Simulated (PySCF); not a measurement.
**C$_{3}$H$_{8}$SSi: density, localisation and related maps**

Input file:

```
{"job": {"kind": "nmr", "xc": "PBE0", "basis": "pcSseg-1"}, "charge": 0, "multiplicity": 1}
C     -1.128869     1.511789     0.602406
C     -1.144480     0.331904     0.005167
C     -0.416198    -0.868034     0.496719
Si     1.183895    -1.153136    -0.509414
S      2.405180     0.601790    -0.311447
H     -0.613474     1.666721     1.537348
H     -1.648799     2.363533     0.198706
H     -1.676763     0.204023    -0.928653
H     -1.045467    -1.752082     0.400649
H     -0.165651    -0.748102     1.551697
H      1.966076    -2.250629     0.039567
H      0.876460    -1.341014    -1.924460
H      1.403701     1.433723    -0.054605
```

Run with:

```sh
OMP_NUM_THREADS=1 python probes_run.py task.json out
```

Geometry: GFN2-xTB.

Level of theory: PySCF, PBE0/pcSseg-1, SCF density, gas phase, non-relativistic.

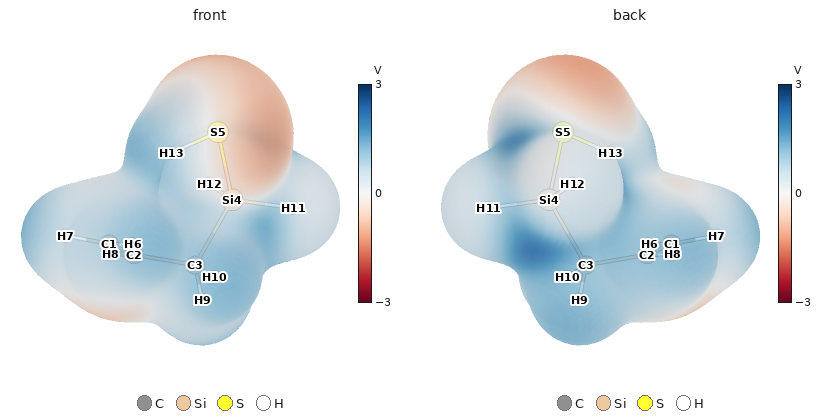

Figure 1. The molecular electrostatic potential painted on the density surface at 0.004 e/bohr³, seen from the front and from behind; red is negative and blue positive.

### Where is the surface potential most negative and most positive?

The most negative region (about −1.2 V) lies over S5, the most positive (about +2.2 V) over Si4.

### How polar is the molecule by this calculation?

Its dipole moment is 2.23 D.

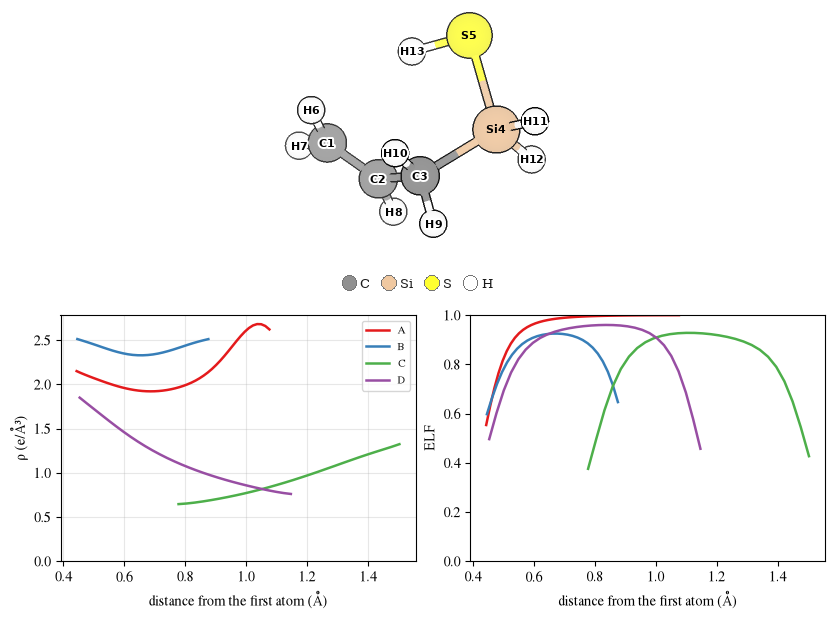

Figure 2. Electron density and ELF along straight lines between neighbouring atoms. The curves leave out the atomic cores. The structure is drawn too.

### Which curve belongs to which contact (C–C, C–H, C–Si and Si–S)? The first atom named is at distance zero.

Curve A: C–H (1.08 Å): the density is about 2 e/Å³ at the midpoint; the ELF climbs to about 1 towards the hydrogen, as it does in any bond to H; an ordinary covalent bond to hydrogen. Curve B: C–C (1.32 Å): ρ is about 2.3 e/Å³ halfway; the ELF peaks at about 0.90 between the atoms: a short, multiple covalent bond. Curve C: Si–S (2.15 Å): ρ at the midpoint is about 0.84 e/Å³; the ELF peaks at about 0.95 between the atoms; localised, covalent bonding. Curve D: C–Si (1.91 Å): ρ is about 0.9 e/Å³ halfway; the ELF peaks at about 0.95 between the atoms, as expected for localised, covalent bonding.

Cost: the PBE0/pcSseg-1 NMR shielding run behind this (13 atoms in its input) took 32 s on one thread of Arm Neoverse N1, with a peak memory of 0.69 GiB. The host was shared with other jobs, which can slow a run.
